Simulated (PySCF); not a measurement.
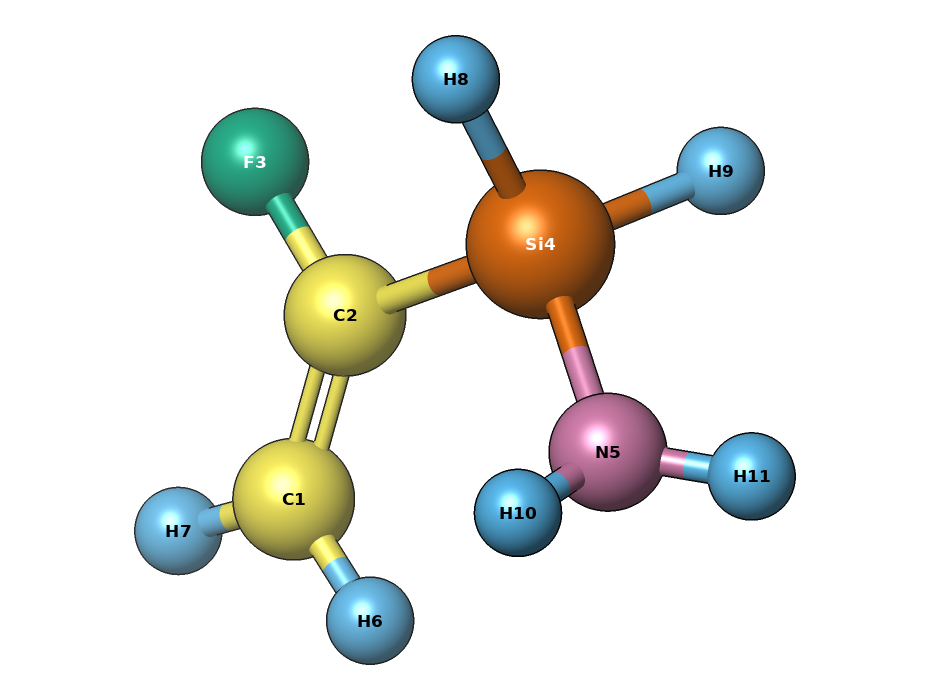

Computed geometry: PBE0-D3(BJ)/def2-SVP optimisation. No frequency run is at hand to confirm it as a minimum. Level of theory: delta-SCF UKS PBE, pcX-2 on the ionised atom, pcseg-1 elsewhere, spin-free X2C (PySCF 2.14.0).

Give the core-electron binding energies (to vacuum; p and d levels without spin–orbit splitting) of C1 1s, C2 1s, F3 1s, Si4 1s, Si4 2p, N5 1s.

```json
{"atom": "C1", "level": "1s", "binding energy (eV)": "289.4"}
{"atom": "C2", "level": "1s", "binding energy (eV)": "291.3"}
{"atom": "F3", "level": "1s", "binding energy (eV)": "691.5"}
{"atom": "Si4", "level": "1s", "binding energy (eV)": "1843.6"}
{"atom": "Si4", "level": "2p", "binding energy (eV)": "106.6"}
{"atom": "N5", "level": "1s", "binding energy (eV)": "404.1"}
```

Run time: the PySCF run behind this (11 atoms in its input) needed 16 s on one thread of Arm Neoverse V1, with a peak memory of 0.53 GiB. The host was shared, so the time is rough.
